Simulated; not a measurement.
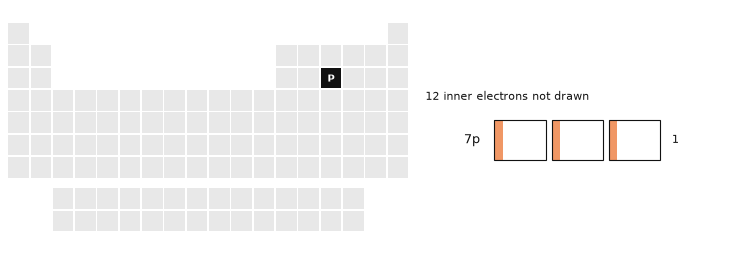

Figure 1. Left, the place of phosphorus in the periodic table; right, the outer shells as the input fills them: a box for each of the 2l + 1 orbitals, shaded by the share of the shell that is filled, with the electron count at the right.

# Run report: P²⁺, atomic calculation

System: P²⁺, configuration [Ne] 3s2 7p1.
Method: non-relativistic Kohn-Sham, TPSS, spin-polarised, spherical densities, point nucleus (a radial solver).

What the run reported:

- outcome: not converged
- total energy: −339.194403 hartree
- kinetic energy: 338.788067 hartree
- electron–nucleus energy: −791.558476 hartree
- Hartree energy: 135.757490 hartree
- exchange–correlation energy: −22.181484 hartree
- SCF iterations: 170
- hardware: 1 CPU thread, shared host
- wall time: 0.92 s

What went wrong:

The run did not meet its convergence test in 170 iterations, so its last values are not results. This is an excited configuration.

The input:
```
Z 15
configuration [Ne] 3s2 7p1
relativity non-relativistic
functional tpss,tpss
spin polarised
nucleus point
```

Energies in input and log are in hartree, lengths in bohr.

Output:
```
1s      1   1.0000         -78.02803432
2s      1   1.0000          -7.75630117
2p      1   3.0000          -5.93714629
3s      1   1.0000          -1.60272207
7p      1   1.0000          -0.11303946
1s      2   1.0000         -78.02783988
2s      2   1.0000          -7.75607955
2p      2   3.0000          -5.93684740
3s      2   1.0000          -1.60153061
7p      2   0.0000          -0.13312500
Etot -339.1944032568234
Ekin 338.7880671750249
Encl -791.5584764312512
Eh 135.75748975730346
Exc -22.181483757900565
err 0.0001756221010153384
it 170
```
